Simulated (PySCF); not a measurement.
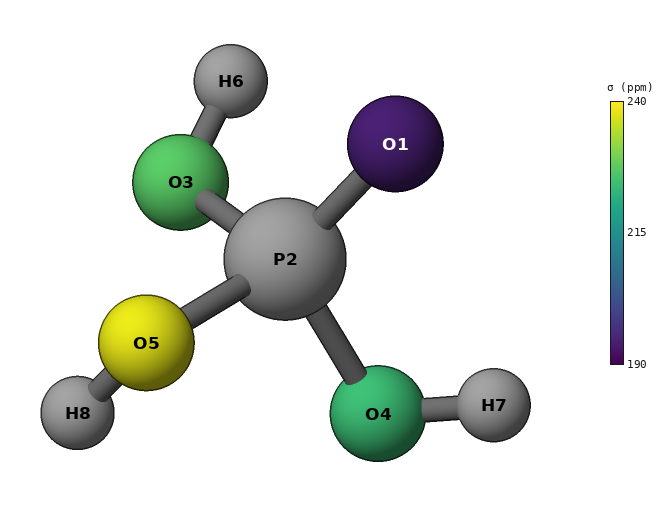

Atoms are coloured by their isotropic NMR shieldings (O only, the others grey). The geometry was computed by an optimisation with GFN2-xTB. No frequency run is at hand to confirm it as a minimum. Method: GIAO PBE0/pcSseg-1 NMR shielding, non-relativistic, gas phase (PySCF 2.14.0).

Give the isotropic NMR shieldings of the O atoms atom by atom.

```
atom  σ (ppm)
  O1    194.4
  O3    227.1
  O4    224.4
  O5    238.0
```

The geometry is semi-empirical. Around P such bond lengths and angles can be off by a tenth of an ångström or more and by several degrees, and values that hang on the shape move with them.

Cost: the PBE0/pcSseg-1 NMR shielding run behind this (8 atoms in its input) took 5.3 s of wall time on one thread (processor not recorded).
